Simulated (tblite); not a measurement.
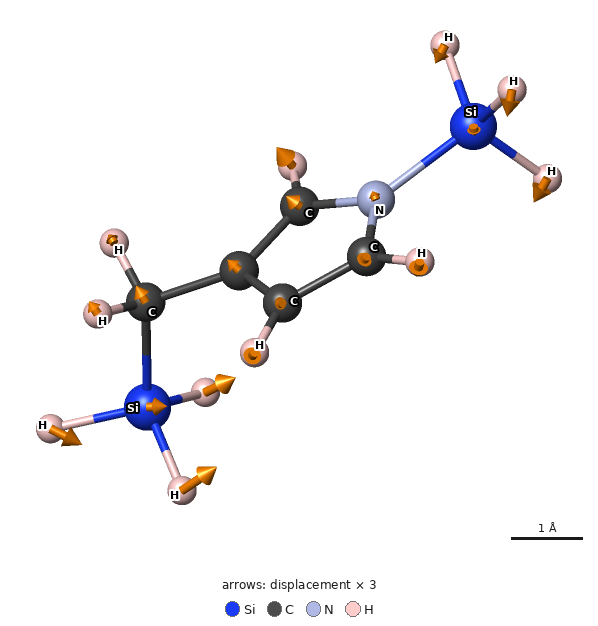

This is a relaxation of C5H11NSi2. The starting structure is drawn; orange arrows show the displacements, 3 times their true length. The two geometries are superimposed by the best rigid fit.

A ball-and-stick model, seen from a free direction.

These are results of GFN2-xTB geometry optimisation, gas phase (tblite 0.8.0), not measurements. 

Q: Atoms of which element are displaced furthest, and by how much?

A: Hydrogen: up to 0.23 Å, against 0.10 Å for silicon.

Q: Describe the change and its energy.

A: The atom that moves furthest after the best rigid fit is an H atom (0.23 Å). By element the largest moves are H 0.23 Å, Si 0.10 Å, C 0.09 Å, N 0.05 Å. Among the contacts that change: C–Si 1.852 → 1.907 Å, H–Si 1.488 → 1.462 Å, N–Si 1.769 → 1.744 Å, C–C 1.388 → 1.363 Å. Bond angles that change, for instance: Si–C–C 116.0° → 110.7°, H–Si–H 108.3° → 112.4°, N–Si–H 110.4° → 106.5°. Over 64 geometry steps the energy falls by 0.184 eV.

Time and hardware: the GFN2-xTB geometry optimisation behind this (19 atoms in its input) took 0.88 s (wall time) on one thread of Arm Neoverse N1, with a peak memory of 0.18 GiB. The host was shared, so the time is rough.
